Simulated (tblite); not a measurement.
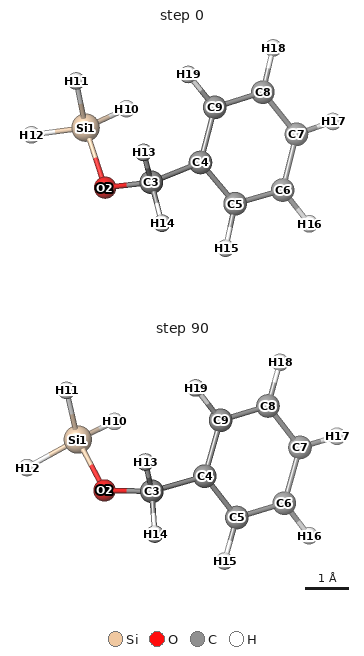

The structure of C$_{7}$H$_{10}$OSi before (top) and after (bottom) a relaxation, at one scale.

A ball-and-stick model, seen at a tilt.

The calculation used GFN2-xTB geometry optimisation, gas phase (tblite). 

Question: Summarise the run.

Answer: The atom that moves furthest after the best rigid fit is H12 (0.53 Å). Largest moves by element: H 0.53 Å, O 0.24 Å, Si 0.19 Å, C 0.17 Å. Among the contacts that change: Si1–O2 1.699 → 1.618 Å, Si1–H12 1.494 → 1.453 Å, C3–H13 1.139 → 1.098 Å, C3–C4 1.473 → 1.505 Å. Bond angles that change, for instance: Si1–O2–C3 115.0° → 130.2°, O2–Si1–H12 111.7° → 98.6°, H10–Si1–H12 106.2° → 113.4°. After 90 geometry steps the energy has fallen by 0.481 eV.

The GFN2-xTB geometry optimisation behind this (19 atoms in its input) took 2 s of wall time on one thread of AMD EPYC, with a peak memory of 0.18 GiB. The host was shared, so the time is rough.
